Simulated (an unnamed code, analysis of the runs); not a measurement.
# A homologous series of junctions, from (CH2)2 chain with isocyanide ends, between Au (111) faces with adatoms, part 2 of 5

Aim: the decay constant of the conductance with molecular length.

unnamed code; DFT PBE, plane waves, PAW; relaxation of a junction, electrodes held but for their tips (the session's first sound run).

So far. Step 2 (Relaxation of the scattering region, 84 atoms, molecule …): The largest force component on a free atom ends at 0.030 eV/Å, under the limit of 0.05. The apex atoms end 9.90 Å apart, and their nearest bridge atoms lie at 1.96 Å (Au–C) and 1.96 Å (Au–C).

**3. Transmission between the leads, 84 atoms, molecule alkane C2, isocyanide ends, units 2**

This step: DFT PBE, plane waves, PAW; transmission of a junction between electrodes (unnamed code).

The cell is now read as a scatterer between two semi-infinite leads, named by two sites one period apart. The scattering states in its self-consistent potential are matched to the leads' states at each energy. A mesh across the current samples the surface zone of the faces.

Input file input.yaml:

```yaml
crystal:
  lattice:
    - [8.8246926292, 0.0, 0.0]
    - [4.4123463146, 7.6424079975, 0.0]
    - [0.0, 0.0, 31.1734370939]
  atoms:
    - { symbol: Au, position: [0.722222222, 0.722222222, 1.0e-10] }
    - { symbol: Au, position: [0.722222222, 0.055555556, 1.0e-10] }
    - { symbol: Au, position: [0.722222222, 0.388888889, 1.0e-10] }
    - { symbol: Au, position: [0.055555556, 0.722222222, 1.0e-10] }
    - { symbol: Au, position: [0.055555556, 0.055555556, 1.0e-10] }
    - { symbol: Au, position: [0.055555556, 0.388888889, 1.0e-10] }
    - { symbol: Au, position: [0.388888889, 0.722222222, 1.0e-10] }
    - { symbol: Au, position: [0.388888889, 0.055555556, 1.0e-10] }
    - { symbol: Au, position: [0.388888889, 0.388888889, 1.0e-10] }
    - { symbol: Au, position: [0.833333333, 0.833333333, 0.0770456306] }
    - { symbol: Au, position: [0.833333333, 0.166666667, 0.0770456306] }
    - { symbol: Au, position: [0.833333333, 0.5, 0.0770456306] }
    - { symbol: Au, position: [0.166666667, 0.833333333, 0.0770456306] }
    - { symbol: Au, position: [0.166666667, 0.166666667, 0.0770456306] }
    - { symbol: Au, position: [0.166666667, 0.5, 0.0770456306] }
    - { symbol: Au, position: [0.5, 0.833333333, 0.0770456306] }
    - { symbol: Au, position: [0.5, 0.166666667, 0.0770456306] }
    - { symbol: Au, position: [0.5, 0.5, 0.0770456306] }
    - { symbol: Au, position: [0.944444444, 0.944444444, 0.1540912611] }
    - { symbol: Au, position: [0.944444444, 0.277777778, 0.1540912611] }
    - { symbol: Au, position: [0.944444444, 0.611111111, 0.1540912611] }
    - { symbol: Au, position: [0.277777778, 0.944444444, 0.1540912611] }
    - { symbol: Au, position: [0.277777778, 0.277777778, 0.1540912611] }
    - { symbol: Au, position: [0.277777778, 0.611111111, 0.1540912611] }
    - { symbol: Au, position: [0.611111111, 0.944444444, 0.1540912611] }
    - { symbol: Au, position: [0.611111111, 0.277777778, 0.1540912611] }
    - { symbol: Au, position: [0.611111111, 0.611111111, 0.1540912611] }
    - { symbol: Au, position: [0.055555556, 0.055555556, 0.2311368921] }
    - { symbol: Au, position: [0.055555556, 0.388888889, 0.2311368921] }
    - { symbol: Au, position: [0.055555556, 0.722222222, 0.2311368921] }
    - { symbol: Au, position: [0.388888889, 0.055555556, 0.2311368921] }
    - { symbol: Au, position: [0.388888889, 0.388888889, 0.2311368921] }
    - { symbol: Au, position: [0.388888889, 0.722222222, 0.2311368921] }
    - { symbol: Au, position: [0.722222222, 0.055555556, 0.2311368921] }
    - { symbol: Au, position: [0.722222222, 0.388888889, 0.2311368921] }
    - { symbol: Au, position: [0.722222222, 0.722222222, 0.2311368921] }
    - { symbol: Au, position: [0.50033005, 0.4997291417, 0.3026128496] }
    - { symbol: C, position: [0.4857845469, 0.4998524547, 0.3653738379] }
    - { symbol: "N", position: [0.4681147297, 0.4998990373, 0.402897981] }
    - { symbol: C, position: [0.4287207861, 0.500010075, 0.4470306647] }
    - { symbol: C, position: [0.5712792139, 0.499989925, 0.4759237046] }
    - { symbol: "N", position: [0.5318852703, 0.5001009627, 0.5200563883] }
    - { symbol: C, position: [0.5142154531, 0.5001475453, 0.5575805314] }
    - { symbol: H, position: [0.3011790526, 0.6162911447, 0.4538413125] }
    - { symbol: H, position: [0.4172993869, 0.3838379217, 0.4538644695] }
    - { symbol: H, position: [0.6988209474, 0.3837088553, 0.4691130568] }
    - { symbol: H, position: [0.5827006131, 0.6161620783, 0.4690898998] }
    - { symbol: Au, position: [0.49966995, 0.5002708583, 0.6203415197] }
    - { symbol: Au, position: [0.277777778, 0.277777778, 0.6918174771] }
    - { symbol: Au, position: [0.277777778, 0.611111111, 0.6918174771] }
    - { symbol: Au, position: [0.277777778, 0.944444444, 0.6918174771] }
    - { symbol: Au, position: [0.611111111, 0.277777778, 0.6918174771] }
    - { symbol: Au, position: [0.611111111, 0.611111111, 0.6918174771] }
    - { symbol: Au, position: [0.611111111, 0.944444444, 0.6918174771] }
    - { symbol: Au, position: [0.944444444, 0.277777778, 0.6918174771] }
    - { symbol: Au, position: [0.944444444, 0.611111111, 0.6918174771] }
    - { symbol: Au, position: [0.944444444, 0.944444444, 0.6918174771] }
    - { symbol: Au, position: [0.388888889, 0.388888889, 0.7688631081] }
    - { symbol: Au, position: [0.388888889, 0.722222222, 0.7688631081] }
    - { symbol: Au, position: [0.388888889, 0.055555556, 0.7688631081] }
    - { symbol: Au, position: [0.722222222, 0.388888889, 0.7688631081] }
    - { symbol: Au, position: [0.722222222, 0.722222222, 0.7688631081] }
    - { symbol: Au, position: [0.722222222, 0.055555556, 0.7688631081] }
    - { symbol: Au, position: [0.055555556, 0.388888889, 0.7688631081] }
    - { symbol: Au, position: [0.055555556, 0.722222222, 0.7688631081] }
    - { symbol: Au, position: [0.055555556, 0.055555556, 0.7688631081] }
    - { symbol: Au, position: [0.5, 0.5, 0.8459087386] }
    - { symbol: Au, position: [0.5, 0.833333333, 0.8459087386] }
    - { symbol: Au, position: [0.5, 0.166666667, 0.8459087386] }
    - { symbol: Au, position: [0.833333333, 0.5, 0.8459087386] }
    - { symbol: Au, position: [0.833333333, 0.833333333, 0.8459087386] }
    - { symbol: Au, position: [0.833333333, 0.166666667, 0.8459087386] }
    - { symbol: Au, position: [0.166666667, 0.5, 0.8459087386] }
    - { symbol: Au, position: [0.166666667, 0.833333333, 0.8459087386] }
    - { symbol: Au, position: [0.166666667, 0.166666667, 0.8459087386] }
    - { symbol: Au, position: [0.611111111, 0.611111111, 0.9229543691] }
    - { symbol: Au, position: [0.611111111, 0.944444444, 0.9229543691] }
    - { symbol: Au, position: [0.611111111, 0.277777778, 0.9229543691] }
    - { symbol: Au, position: [0.944444444, 0.611111111, 0.9229543691] }
    - { symbol: Au, position: [0.944444444, 0.944444444, 0.9229543691] }
    - { symbol: Au, position: [0.944444444, 0.277777778, 0.9229543691] }
    - { symbol: Au, position: [0.277777778, 0.611111111, 0.9229543691] }
    - { symbol: Au, position: [0.277777778, 0.944444444, 0.9229543691] }
    - { symbol: Au, position: [0.277777778, 0.277777778, 0.9229543691] }
kpoints:
  mp_grid: { grid: [4, 4, 1] }
scf:
  occupations: { method: fermi_dirac, width: 0.1 }
hamiltonian:
  xc: pbe
output:
  transmission: { leads: [[75, 0]], e_range: [-0.7, 0.7], de: 0.035, kmesh: [4, 4] }
  dos: { projected: true, e_range: [-5, 4] }
  write_potential: true
  write_density: true
  volumetric_format: npy
```

Command:

```console
$ dft run input.yaml --threads 16 --pin off --max-ram 61440MiB --backend cuda --events-out ev --progress --plain --runs-dir out --max-vram 78GiB
```

Numbers of over 12 decimals in the logs are rounded to 6 here.

The program printed:

```text
[...]
Crystal: 84 atoms, lattice volume = 2102.396 Å³
Basis set: ecut = 420 eV, 41043 PW (Γ)
Bands: 862, of which v1, the nominal top of the filled ones, is band 718 counted from 1 (717 counted from 0)
Symmetry: 2 space group operations
[...]
k-points: 10 of 16
[...]
SCF iter   1: F=—  HF=-974877.905449 eV  |F-HF|=—  |Δ(HF+E_count)|=         —  Δρ=4.19e-3  dr2=9.73e0  ethr=1.77e-3  ⟨swp⟩=5.7  Hψ=31596  notcnv=0  defer=688
[...]
SCF iter   6: F=—  HF=-974877.368121 eV  |F-HF|=—  |Δ(HF+E_count)|=   2.02e-2  Δρ=6.25e-5  dr2=1.70e-4  ethr=3.11e-7  ⟨swp⟩=3.0  Hψ=12037  notcnv=0  defer=986
[...]
SCF iter   8: F=—  HF=-974877.371427 eV  |F-HF|=—  |Δ(HF+E_count)|=   7.57e-8  Δρ=5.47e-6  dr2=7.41e-7  ethr=9.09e-10  ⟨swp⟩=3.0  Hψ=15817  notcnv=0  defer=986
[...]
SCF iter  10: F=-974877.371427 eV  HF=-974877.371427 eV  |F-HF|=3.73e-9  |Δ(HF+E_count)|=   1.33e-7  Δρ=5.38e-7  dr2=7.04e-9  ethr=6.96e-12  ⟨swp⟩=4.0  Hψ=19830  notcnv=0
SCF 1 converged in 10 iterations: F = -974877.371427 eV  dr2 = 7.04e-9
[...]
transmission: 55 of 490 steps passed
transmission: 98 of 490 steps passed
[...]
transmission: 490 of 490 steps passed
[...]
SCF converged after 10 iterations
[...]
--- Transmission ---
  basis      : 595 plane waves across, 49 finite elements along
  points     : 10, standing for a mesh of 4 x 4
  on the GPU : 10 of these points
  filling    : by the input's occupations and mesh, since the crystals that have channels conduct as metals do. If one of these is a semiconductor, that mesh has misplaced its level
  energies   : 41 from -0.700000 to 0.700000 eV about the Fermi level, 0.035000 eV apart; the leads are filled to 0.000000 eV, and channels, transmission and decay are at 0.000000 eV
  crystal 0  : Au9, at the sites [75, 0], period 2.4018 Å, over 19.21 Å; its Hamiltonian steps by up to 21.0 meV
    offset         : up to 0.0000 Å between an atom of the period and one for which it stands
    filled         : 0.7 meV under the level at which it is neutral
    channels       : 7.687500e0 a spin
    conductance    : 8.8290e14 S/m² at 300 K; may be off by some 0.1 % by where its bands' edges are placed, 11.4 % from the k-mesh, 0.0 % from the distance to neutral
  junction   : crystal 0 to crystal 0, -0.50 to 28.27 Å
    transmission   : 1.087903e-3 a spin
    conductance    : 1.2611e11 S/m² at 300 K (1.1124e11 on every other point, 1.2547e11 on every other energy)
    error estimate : 0.5 % from the energy spacing and 50.6 % from band edges of the leads and from resonances (wavevectors taken as independent; lower de), 22.5 % from the k-mesh, 10.7 % from the steps of its leads' Hamiltonians or their offsets (lay more layers), 0.2 % from the distance to neutral
    resistance     : 7.9285e0 Ω µm² beyond half of each lead's own
```

Run time: 4 min. Hardware: 1 × NVIDIA GB200 with 16 threads of Arm Neoverse V2, shared host; peak memory 18 GiB; 31 min of CPU time.

Reading the cycles: dr2 is the Hartree energy of the density residual (eV), the measure of convergence; HF is the Harris–Foulkes estimate of the energy, which meets the free energy F at convergence.

Numbers from this step:

| Item | Value |
| --- | --- |
| energy at zero smearing | -974876.9034 eV |
| transmission at the Fermi level (a spin, zone mean) | 0.001088 |
| potential step in the lower lead | 21 meV |
| conductance of the junction | 0.001098 G₀ |
| conductance of the bulk lead, a 3×3 cell, mean over the mesh | 7.685 G₀ |
| channels of the bulk lead, one spin, mean over the mesh | 7.688 |

Table of transmission, one spin by energy, zero at the Fermi level:

| energy (eV) | transmission, one spin |
| --- | --- |
| -0.700 | 3.2e-4 |
| -0.595 | 3.7e-4 |
| -0.490 | 4.8e-4 |
| -0.385 | 6.2e-4 |
| -0.315 | 5.8e-4 |
| -0.210 | 6.8e-4 |
| -0.105 | 8.5e-4 |
| 0.000 | 0.00109 |
| 0.105 | 0.00142 |
| 0.210 | 0.00198 |
| 0.280 | 0.00307 |
| 0.315 | 0.00244 |
| 0.385 | 0.00250 |
| 0.490 | 0.00339 |
| 0.595 | 0.00487 |
| 0.700 | 0.00722 |

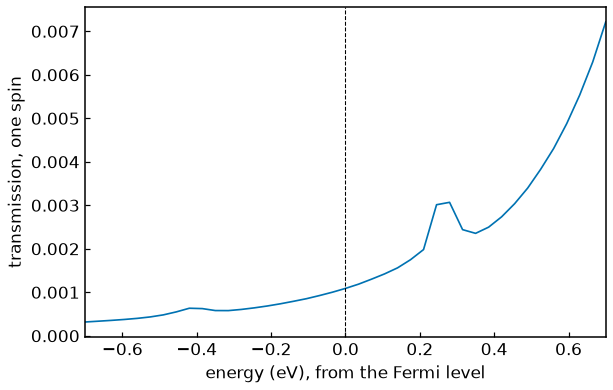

Transmission, one spin, plotted against energy.

The open channels of the lead, one spin by energy, zero at the Fermi level:

| energy (eV) | open channels of the lead, one spin |
| --- | --- |
| -0.700 | 5.69 |
| -0.595 | 5.81 |
| -0.490 | 5.81 |
| -0.385 | 6.56 |
| -0.280 | 7.69 |
| -0.175 | 7.69 |
| -0.070 | 7.69 |
| 0.000 | 7.69 |
| 0.070 | 7.69 |
| 0.175 | 7.69 |
| 0.280 | 7.31 |
| 0.385 | 7.31 |
| 0.490 | 7.31 |
| 0.595 | 7.31 |
| 0.700 | 7.31 |

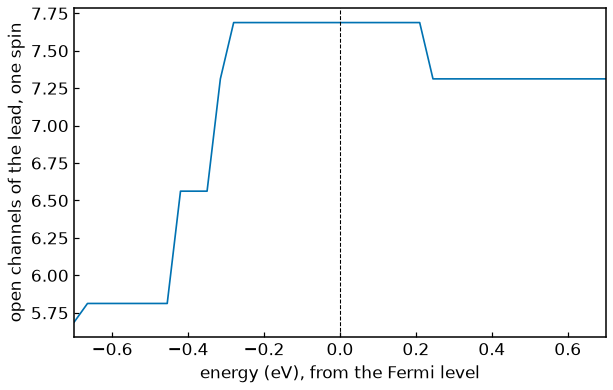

Open channels of the lead, one spin against energy.

The planar mean of the electrostatic potential energy, less the Fermi level oscillates, so the rows of the table below give means over windows of 2.45 Å about each position, cut where the curve ends. Its maxima inside the range that stand out by 2 % of the span (Å: eV): 1.2: 0.882, 3.6: 0.939, 6.1: 0.915, 8.7: 3.09, 10.5: 3.83, 12.0: 2.79, 16.9: 2.78, 18.3: 3.81, 20.2: 3.04, 22.8: 0.927, 25.3: 0.787, 27.7: 0.522, 30.0: 0.880. Its minima: 2.5: -16.1, 4.8: -16.2, 7.2: -16.0, 9.4: 2.39, 11.5: 2.37, 14.1: 0.266, 17.3: 2.33, 19.2: 2.40, 21.6: -15.9, 24.1: -15.8, 26.4: -16.2, 28.9: -16.1.

Planar mean of the electrostatic potential energy, less the Fermi level against z; means over each step:

| z (Å) | planar mean of the electrostatic potential energy, less the Fermi level (eV) |
| --- | --- |
| 1.23 | -8.00 |
| 3.68 | -7.96 |
| 6.12 | -7.91 |
| 8.58 | -1.17 |
| 11.03 | 3.00 |
| 13.47 | 1.37 |
| 15.93 | 1.96 |
| 18.38 | 2.97 |
| 20.83 | -5.44 |
| 23.28 | -7.85 |
| 25.73 | -7.82 |
| 28.18 | -7.80 |
| 30.63 | -5.28 |

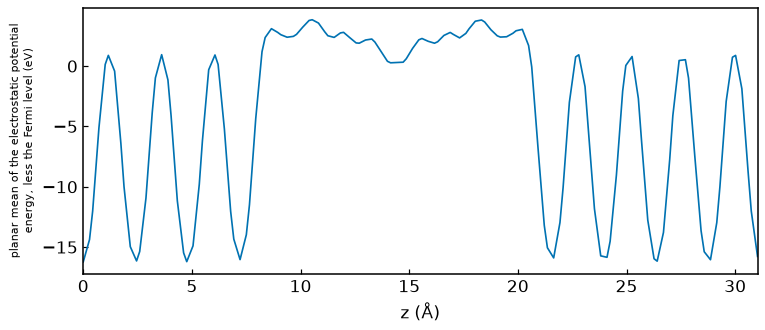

Planar mean of the electrostatic potential energy, less the Fermi level against z.

By hand: the program gives 1.2611 × 10^11 S/m² over the cell's cross-section of 67.44 Å² = 6.744 × 10^-19 m², so one cell conducts 8.505 × 10^-8 S. Divided by G0 = 2e²/h = 7.748 × 10^-5 S this is 0.00110 G0, a resistance of 11758 kΩ.

The conductance is 0.00110 G₀. The value hangs on where a semilocal functional puts the molecule's levels, which is known only roughly. The lead's Hamiltonian steps by 21.0 meV, which the program lets pass, though it counts in the error estimate. The largest term of the program's error estimate is 51 %, from band edges of the leads and from resonances.

**4. Conductance and thermopower from T(E), 84 atoms**

This step: Landauer integrals over the computed T(E), interpolated linearly between its energies (analysis of the runs above).

Conductance and thermopower are moments of T(E) over the thermal window; sliding the window along E stands for a gate that leaves T(E) rigid.

Numbers from this step:

```yaml
conductance_at_300_k_interpolated_from_t_e: 0.001099 G₀
thermopower_at_300_k: -18.15 μV/K
lorenz_number_over_l0: 1.019
```

T(E) held rigid; rough near sharp steps of T(E). The conductance at 300 K by shift of the leads' level:

| shift of the leads' level (eV) | conductance at 300 K (G₀) |
| --- | --- |
| -0.350 | 6.0e-4 |
| -0.300 | 6.0e-4 |
| -0.250 | 6.4e-4 |
| -0.200 | 7.0e-4 |
| -0.150 | 7.8e-4 |
| -0.100 | 8.7e-4 |
| -0.050 | 9.8e-4 |
| 0.000 | 0.00110 |
| 0.050 | 0.00125 |
| 0.100 | 0.00143 |
| 0.150 | 0.00168 |
| 0.200 | 0.00210 |
| 0.250 | 0.0026 |
| 0.300 | 0.00266 |
| 0.350 | 0.00254 |

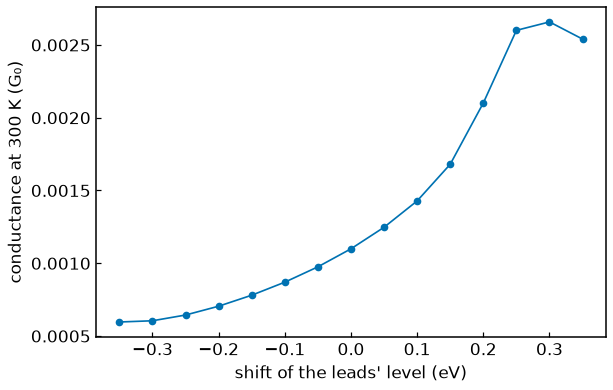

Conductance at 300 K against shift of the leads' level.

T(E) held rigid; rough near sharp steps of T(E). The thermopower at 300 K by shift of the leads' level:

| shift of the leads' level (eV) | thermopower at 300 K (μV/K) |
| --- | --- |
| -0.350 | -0.578 |
| -0.300 | -6.08 |
| -0.250 | -11.4 |
| -0.200 | -14.1 |
| -0.150 | -15.5 |
| -0.100 | -16.4 |
| -0.050 | -17.2 |
| 0.000 | -18.1 |
| 0.050 | -19.5 |
| 0.100 | -22.1 |
| 0.150 | -28.3 |
| 0.200 | -32.9 |
| 0.250 | -16.8 |
| 0.300 | 3.52 |
| 0.350 | -1.22 |

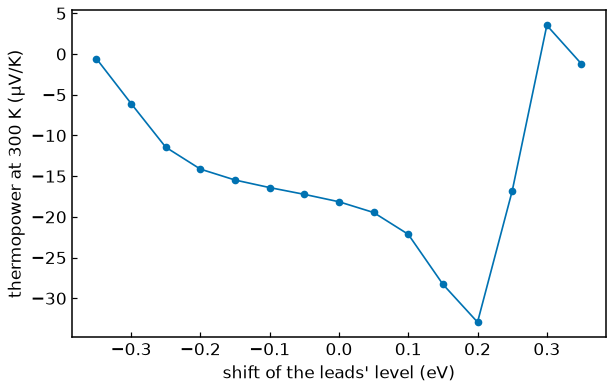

Thermopower at 300 K, plotted against shift of the leads' level.

The two levels move by half the bias each and T(E) is held rigid. Table of current from the zero-bias T(E) by bias:

| bias (V) | current from the zero-bias T(E) (μA) |
| --- | --- |
| 0.000 | 0 |
| 0.100 | 0.00855 |
| 0.200 | 0.0173 |
| 0.300 | 0.0265 |
| 0.400 | 0.0366 |
| 0.500 | 0.0484 |
| 0.600 | 0.0611 |
| 0.700 | 0.0735 |
| 0.800 | 0.0858 |

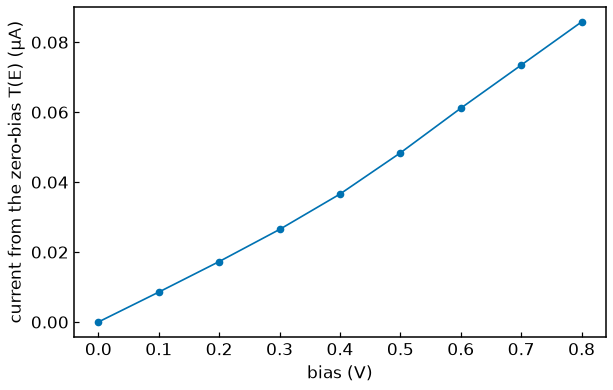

Current from the zero-bias T(E) against bias.

By hand, Mott's formula: S = −(π²k²T/3e) d ln T/dE, and π²k²T/3e = 7.33 μV/K × eV at 300 K. The computed T is 9.2e-4 at -0.070 eV and 0.0013 at +0.070 eV, so d ln T/dE ≈ 2.44 per eV and S ≈ -17.9 μV/K, against -18.1 from the integrals.

The thermopower is -18.1 μV/K. The Lorenz ratio is 1.02, where the Wiedemann-Franz law gives 1. These values rest on a semilocal level alignment and on the mesh across the current. Moving the level by up to 0.1 eV either way gives -22 to -16 μV/K.

(Continued in part 3 of 5.)

[Logs are printed without paths, hosts, clocks, repeated set-up lines and the standing remarks that a program may print on its own settings, such as how far it seeks lower states.]

[Hosts, paths, dates, database ids (printed as entryN), source tags and the programs' standing remarks are cut or masked in the printed files.]
